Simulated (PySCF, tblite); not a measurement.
**C3H9BN2S: geometry, infrared bands and NMR shifts**

Wanted: the infrared bands and NMR shifts of C3H9BN2S (`C=C(C)SB(N)N`), by calculation.

Computed with tblite 0.8.0 and PySCF 2.14.0, with density-fitted response routines of our own, on a single molecule in the gas phase. Atoms count from 0, in the outputs and in this text.

## Step 1: The starting structure

16 atoms, charge 0, multiplicity 1; geometry from: force field or distance geometry start.

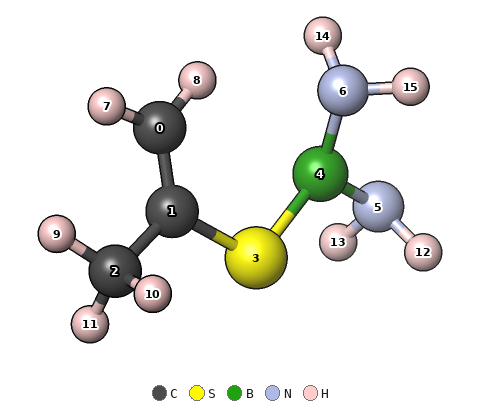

As it starts; carbon dark grey, sulfur yellow, boron green, nitrogen light blue, hydrogen pink, atoms numbered; sticks join atoms by distance.

## Step 2: Optimising the geometry with GFN2-xTB

Job settings and geometry (Å):

```
{"job": {"kind": "relax", "xc": "GFN2-xTB", "basis": "xTB"}, "charge": 0, "multiplicity": 1}
C     -1.382600     1.022900    -0.176700
C     -1.330500    -0.222300     0.259000
C     -2.604000    -0.944700     0.606000
S      0.219800    -1.097700     0.480900
B      1.677700    -0.034300     0.024900
N      3.005100    -0.783800    -0.160100
N      1.681300     1.450500     0.416000
H     -2.384500     1.463200    -0.265900
H     -0.526700     1.616100    -0.439300
H     -3.463700    -0.370300     0.156100
H     -2.672500    -0.971800     1.707100
H     -2.654500    -1.949100     0.146100
H      3.266800    -1.288100     0.745800
H      2.810900    -1.556600    -0.852700
H      1.835100     2.071700    -0.429000
H      2.514600     1.603400     1.037900
```

Launch:

```sh
$ OMP_NUM_THREADS=1 python probes_run.py task.json out
```

The driver reads the jobs from task.json and runs them one after another.

Log:

```text
step      E/eV     max force
  0    -579.68838    2.131
  1    -579.97597    1.431
  2    -580.15840    0.808
  3    -580.19087    0.671
  4    -580.22262    0.634
  5    -580.25549    0.598
  6    -580.29069    0.609
  7    -580.33643    0.851
  8    -580.38128    0.753
  9    -580.42690    0.620
 10    -580.48519    0.854
 11    -580.54606    0.793
 12    -580.61424    0.956
 13    -580.69364    0.747
 14    -580.65854    2.587
 15    -580.80896    0.887
 16    -580.86917    0.784
 17    -581.00914    0.885
 18    -581.05951    0.665
 19    -581.12751    0.987
 20    -581.21291    0.996
 21    -581.27628    0.538
 22    -581.30410    0.675
 23    -581.31275    0.586
 24    -581.33420    0.369
 25    -581.34694    0.421
 26    -581.36293    0.346
 27    -581.37580    0.381
 28    -581.38705    0.191
 29    -581.39380    0.165
 30    -581.39811    0.249
 31    -581.40069    0.109
 32    -581.40270    0.093
 33    -581.40448    0.095
 34    -581.40617    0.128
 35    -581.40877    0.176
 36    -581.41145    0.157
 37    -581.41427    0.124
 38    -581.41687    0.120
 39    -581.41942    0.155
 40    -581.42226    0.183
 41    -581.42541    0.147
 42    -581.42840    0.139
 43    -581.43063    0.119
 44    -581.43238    0.134
 45    -581.43414    0.136
 46    -581.43628    0.097
 47    -581.43881    0.098
 48    -581.44051    0.100
 49    -581.44238    0.110
 50    -581.44474    0.107
 51    -581.44753    0.125
 52    -581.45070    0.129
 53    -581.45372    0.144
 54    -581.45693    0.155
 55    -581.46068    0.174
 56    -581.46530    0.201
 57    -581.46977    0.185
 58    -581.47501    0.269
 59    -581.47947    0.188
 60    -581.48378    0.168
 61    -581.48723    0.137
 62    -581.49304    0.187
 63    -581.49812    0.210
 64    -581.50439    0.211
 65    -581.50997    0.192
 66    -581.51493    0.184
 67    -581.51861    0.146
 68    -581.52174    0.128
 69    -581.52330    0.096
 70    -581.52437    0.058
 71    -581.52506    0.061
 72    -581.52554    0.045
 73    -581.52591    0.040
 74    -581.52632    0.040
 75    -581.52677    0.042
 76    -581.52718    0.049
 77    -581.52739    0.027
 78    -581.52748    0.022
 79    -581.52754    0.022
 80    -581.52761    0.022
 81    -581.52770    0.020
 82    -581.52777    0.020
 83    -581.52784    0.017
 84    -581.52790    0.018
 85    -581.52796    0.017
 86    -581.52799    0.013
 87    -581.52802    0.013
 88    -581.52806    0.016
 89    -581.52811    0.021
 90    -581.52817    0.021
 91    -581.52822    0.019
 92    -581.52827    0.022
 93    -581.52835    0.023
 94    -581.52845    0.023
 95    -581.52852    0.019
 96    -581.52857    0.016
 97    -581.52859    0.015
 98    -581.52862    0.018
 99    -581.52867    0.022
100    -581.52873    0.026
101    -581.52879    0.020
102    -581.52882    0.013
103    -581.52886    0.014
104    -581.52891    0.018
105    -581.52898    0.023
106    -581.52905    0.021
107    -581.52909    0.020
108    -581.52911    0.017
109    -581.52913    0.015
110    -581.52917    0.014
111    -581.52924    0.015
112    -581.52931    0.014
113    -581.52935    0.011
114    -581.52937    0.011
115    -581.52939    0.011
116    -581.52941    0.012
117    -581.52944    0.012
118    -581.52946    0.010
119    -581.52948    0.013
120    -581.52950    0.013
121    -581.52952    0.013
122    -581.52955    0.016
123    -581.52958    0.016
124    -581.52959    0.009
```

Along the way: (not every step is listed)

```tsv
step	energy from step 0 (eV)	largest force (eV/Å)
0	0.0000	2.1306
1	-0.2876	1.4315
2	-0.4700	0.8076
3	-0.5025	0.6708
4	-0.5342	0.6340
5	-0.5671	0.5977
6	-0.6023	0.6095
7	-0.6480	0.8506
8	-0.6929	0.7531
19	-1.4391	0.9872
30	-1.7097	0.2487
41	-1.7370	0.1473
52	-1.7623	0.1288
63	-1.8097	0.2095
74	-1.8379	0.0402
85	-1.8396	0.0174
96	-1.8402	0.0159
107	-1.8407	0.0195
118	-1.8411	0.0099
119	-1.8411	0.0130
120	-1.8411	0.0130
121	-1.8411	0.0131
122	-1.8412	0.0164
123	-1.8412	0.0164
124	-1.8412	0.0094
```

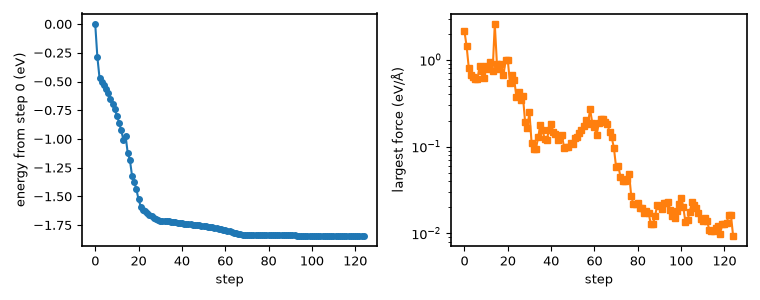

Energy and largest force along the relaxation.

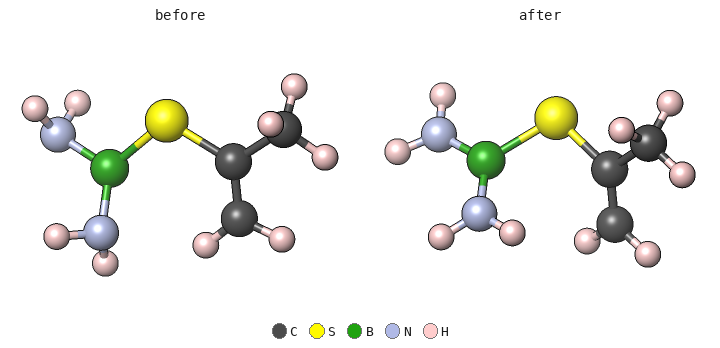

Before and after, at one scale.

Close pairs (by a distance rule), those that changed most:

```tsv
bond	before (Å)	after (Å)	change (Å)
B4–N6	1.535	1.399	-0.136
B4–N5	1.536	1.401	-0.134
N5–H12	1.069	1.004	-0.066
N6–H14	1.060	1.005	-0.055
N5–H13	1.056	1.003	-0.052
N6–H15	1.051	1.003	-0.048
C2–H9	1.128	1.088	-0.040
S3–B4	1.861	1.840	-0.021
```

The end geometry stands in the next job.

## Step 3: Harmonic vibrations with GFN2-xTB

Job settings and geometry (Å):

```
{"job": {"kind": "ir", "xc": "GFN2-xTB", "basis": "xTB"}, "charge": 0, "multiplicity": 1}
C     -1.248681     1.038116    -0.648488
C     -1.263278    -0.153691    -0.070591
C     -2.420551    -0.699331     0.700792
S      0.105458    -1.292282    -0.204759
B      1.590922    -0.279948     0.187853
N      2.833751    -0.861703    -0.095091
N      1.483509     0.974439     0.798770
H     -2.090010     1.706596    -0.564298
H     -0.408880     1.385619    -1.224930
H     -3.254961    -0.001579     0.696916
H     -2.122357    -0.898717     1.729453
H     -2.737611    -1.644244     0.262972
H      3.712183    -0.437000     0.140463
H      2.926542    -1.768966    -0.513385
H      0.605027     1.408739     1.019769
H      2.281340     1.532896     1.040625
```

Log:

```text
mode    cm-1     km/mol
  1      31.3      3.35
  2      63.0      0.88
  3     133.5      0.58
  4     162.1      0.34
  5     268.1      1.37
  6     290.8      2.85
  7     341.1      0.98
  8     364.8      1.18
  9     387.2      6.70
 10     405.0     13.05
 11     422.8      1.22
 12     446.5     66.63
 13     449.0    276.42
 14     499.5     52.34
 15     567.5      6.02
 16     650.6     11.02
 17     690.4      0.67
 18     806.2      4.85
 19     869.8     32.45
 20     885.1     27.37
 21     943.7      0.95
 22    1006.1      4.91
 23    1040.4      2.32
 24    1161.8    303.99
 25    1180.4     82.99
 26    1387.1      5.53
 27    1394.4    144.86
 28    1408.5     22.78
 29    1462.5      6.97
 30    1477.7      7.13
 31    1524.8    122.95
 32    1530.1    213.71
 33    1686.0     50.64
 34    3007.3     16.87
 35    3027.0      8.17
 36    3029.8     34.88
 37    3090.0     24.10
 38    3128.3     37.48
 39    3510.1      5.71
 40    3520.7      2.37
 41    3550.9      2.03
 42    3563.8      7.49
```

Which atoms move in the most intense modes:

```tsv
cm⁻¹	km/mol	atoms
446	66.6	C1 41 %, H12 15 %
449	276.4	B4 34 %, N5 13 %, N6 11 %
500	52.3	H14 49 %, H13 40 %
1162	304.0	B4 33 %, C1 19 %
1180	83.0	C1 28 %, B4 25 %
1394	144.9	B4 49 %
1525	123.0	H14 37 %, H15 36 %, N6 16 %
1530	213.7	H12 36 %, H13 35 %, N5 17 %
```

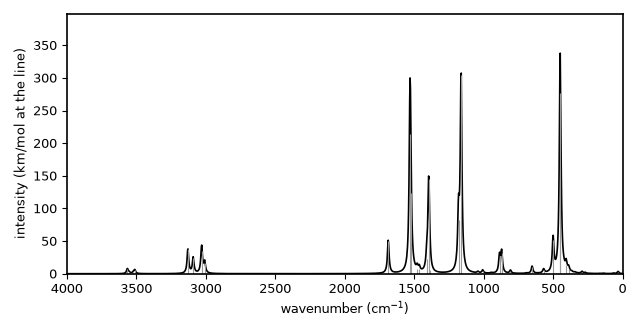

The infrared spectrum from these modes, unscaled. Lines are broadened to a width of 14 cm⁻¹ (Lorentzian).

## Step 4: NMR shieldings: PBE0/pcSseg-1

The job, as its differences from that of step 3:

```diff
@@ -1,2 +1,2 @@
-{"job": {"kind": "ir", "xc": "GFN2-xTB", "basis": "xTB"}, "charge": 0, "multiplicity": 1}
+{"job": {"kind": "nmr", "xc": "PBE0", "basis": "pcSseg-1"}, "charge": 0, "multiplicity": 1}
 C     -1.248681     1.038116    -0.648488
```

Method: GIAO PBE0/pcSseg-1 NMR shielding, non-relativistic, gas phase.

Log:

```text
coarse grid: 13672 points
cycle   1  E = -651.7705570754  dE =  8.405e-01  |g| = 5.663e-01  |ddm| = 3.557e+00
cycle   2  E = -651.7533166961  dE =  1.724e-02  |g| = 6.548e-01  |ddm| = 8.848e-01
cycle   3  E = -651.8446753342  dE = -9.136e-02  |g| = 8.170e-02  |ddm| = 4.725e-01
cycle   4  E = -651.8462353256  dE = -1.560e-03  |g| = 3.564e-02  |ddm| = 1.214e-01
cycle   5  E = -651.8465179963  dE = -2.827e-04  |g| = 1.368e-02  |ddm| = 3.943e-02
cycle   6  E = -651.8465620218  dE = -4.403e-05  |g| = 1.966e-03  |ddm| = 1.228e-02
cycle   7  E = -651.8465627870  dE = -7.652e-07  |g| = 4.177e-04  |ddm| = 1.778e-03
final grid: 126912 points
cycle   8  E = -651.8842044169  dE = -4.203e-05  |g| = 1.095e-02  |ddm| = 3.436e-02
cycle   9  E = -651.8841885588  dE =  1.586e-05  |g| = 1.376e-02  |ddm| = 2.008e-02
cycle  10  E = -651.8842319925  dE = -4.343e-05  |g| = 7.794e-04  |ddm| = 1.201e-02
cycle  11  E = -651.8842321423  dE = -1.498e-07  |g| = 2.283e-04  |ddm| = 1.035e-03
cycle  12  E = -651.8842321520  dE = -9.743e-09  |g| = 1.012e-04  |ddm| = 2.345e-04
cycle  13  E = -651.8842321543  dE = -2.304e-09  |g| = 3.565e-05  |ddm| = 1.203e-04
cycle  14  E = -651.8842321546  dE = -3.176e-10  |g| = 7.734e-06  |ddm| = 3.705e-05
converged SCF energy = -651.8842321546

GIAO shielding tensors (ppm)
atom      isotropic    diamagn.    paramagn.     s11        s22        s33       span
  0 C       62.373     255.852    -193.479    -45.822     90.586    142.357    188.179
  1 C       33.042     263.864    -230.821    -82.092     40.072    141.146    223.238
  2 C      156.289     245.879     -89.590    135.480    146.037    187.351     51.871
  3 S      511.538    1061.352    -549.814    371.709    443.979    718.927    347.218
  4 B       73.903     195.121    -121.218     49.543     63.886    108.281     58.738
  5 N      206.995     315.711    -108.716    161.772    207.679    251.534     89.763
  6 N      204.342     319.168    -114.826    159.402    204.420    249.204     89.802
  7 H       25.968      31.917      -5.949     22.832     25.081     29.992      7.161
  8 H       26.331      33.275      -6.944     22.588     24.608     31.795      9.207
  9 H       29.716      29.192       0.524     25.556     27.939     35.653     10.096
 10 H       29.538      29.390       0.149     25.625     28.572     34.417      8.792
 11 H       29.532      28.559       0.973     25.395     28.240     34.961      9.566
 12 H       29.494      29.676      -0.182     23.060     26.317     39.105     16.045
 13 H       29.499      30.952      -1.452     22.760     27.765     37.972     15.212
 14 H       28.979      34.383      -5.404     20.935     29.316     36.686     15.752
 15 H       29.468      31.427      -1.959     23.305     26.518     38.581     15.276
```

It took 43 s on 1 thread of Arm Neoverse N1, shared host; peak memory 0.76 GiB.

Shifts follow as δ = σ(reference) − σ, with reference shieldings (ppm) from runs at the same level and on the same kind of geometry: 1H TMS 31.72, 13C TMS 186.9, 15N NH3 267.7, 11B BF3·OEt2 100.1, 33S CS2 504. The references are single molecules in the gas phase, so shifts against H2O, NH3, PH3, H3PO4 or CFCl3 are not on the usual liquid scales and can be off by tens of ppm. Atoms listed in one row are averaged.

```tsv
atoms	environment	σ (ppm)	δ (ppm)	δ scaled to CDCl3
C1	fully substituted alkene carbon	33.0	153.9	143.9
C0	terminal =CH2 carbon	62.4	124.6	119.6
C2	allylic methyl carbon	156.3	30.6	28.0
H7	hydrogen on a terminal =CH2 carbon	25.97	5.75	5.53
H8	hydrogen on a terminal =CH2 carbon	26.33	5.39	5.18
H12, H13, H14, H15	hydrogen on a nitrogen bonded to B	29.36	2.36	–
H9, H10, H11	hydrogen on an allylic methyl carbon	29.60	2.12	2.11
S3	sulfur bonded to C, B	512	-8	–
B4	boron bonded to 2 N, S	73.9	26.2	–
N5, N6	nitrogen bonded to B, 2 H	205.7	62.1	–
```

The scaled column applies a straight-line fit of computed shieldings to shifts measured in CDCl3, with any fitted terms for Cl, Br or S neighbours (root-mean-square error 0.16 ppm for H, 1.9 ppm for C).

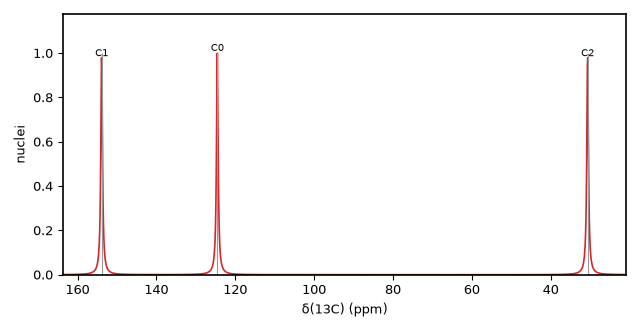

13C lines at the computed shifts, without couplings. Lines are broadened to a width of 0.49 ppm (Lorentzian).

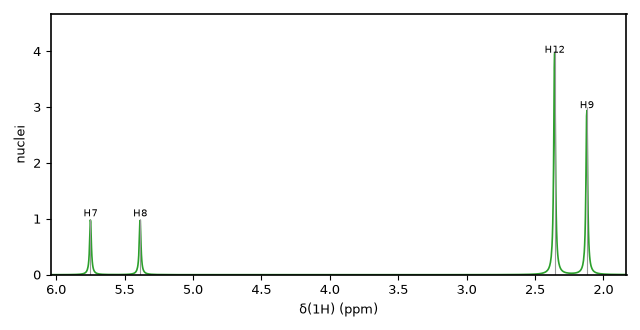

1H lines at the computed shifts, without couplings. Lines are broadened to a width of 0.01 ppm (Lorentzian).

Charges from the same density, by scheme (e):

```tsv
atoms	Mulliken	IAO	Hirshfeld	ESP fit
C0	-0.07	-0.35	-0.12	-0.66
C1	-0.52	-0.06	0.01	0.40
C2	-0.14	-0.42	-0.12	-0.52
S3	-0.15	0.01	-0.07	-0.40
B4	0.45	0.18	0.14	0.75
N5, N6	-0.48	-0.60	-0.27	-1.10
```

Mulliken charges:

C0 -0.07; C1 -0.52; C2 -0.14; S3 -0.15; B4 0.45; N5 -0.48; N6 -0.47; H7 0.11; H8 0.12; H9 0.11; H10 0.13; H11 0.14; H12 0.18; H13 0.19; H14 0.20; H15 0.18

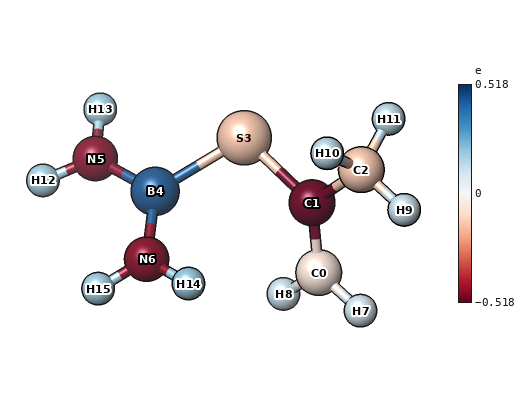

Mulliken charges, as colours on the atoms.

Mayer bond orders: C0–C1 1.90, C1–C2 1.03, C1–S3 1.06, S3–B4 0.94, B4–N5 1.23, B4–N6 1.24.

## Step 5: What came out

```
                                                               quantity                       value
                              strongest single infrared mode (GFN2-xTB)       1162 cm⁻¹, 304 km/mol
                                           zero-point energy (GFN2-xTB)               79.1 kcal/mol
                                 13C shifts against TMS (PBE0/pcSseg-1)      153.9, 124.6, 30.6 ppm
 1H shifts against TMS (PBE0/pcSseg-1, means over atoms taken as alike)  5.75, 5.39, 2.36, 2.12 ppm
                                 33S shifts against CS2 (PBE0/pcSseg-1)                      -8 ppm
                            11B shifts against BF3·OEt2 (PBE0/pcSseg-1)                    26.2 ppm
15N shifts against NH3 (PBE0/pcSseg-1, means over atoms taken as alike)                    62.1 ppm
```

**Reading.** The optimisation took 124 steps and gained 1.841 eV; among the close pairs (by a distance rule), B4–N6 changed most, from 1.535 to 1.399 Å. All 42 modes are real, so the xTB geometry is a minimum. The strongest single mode, at 1162 cm⁻¹, is spread over many atoms; the largest shares are those of B4, C1. Unscaled tight-binding wavenumbers are off by several per cent, some by more. Its intensities can rank the bands wrongly. At PBE0/pcSseg-1: Shielding is most anisotropic at S3 (span 347 ppm, paramagnetic term -550 ppm).
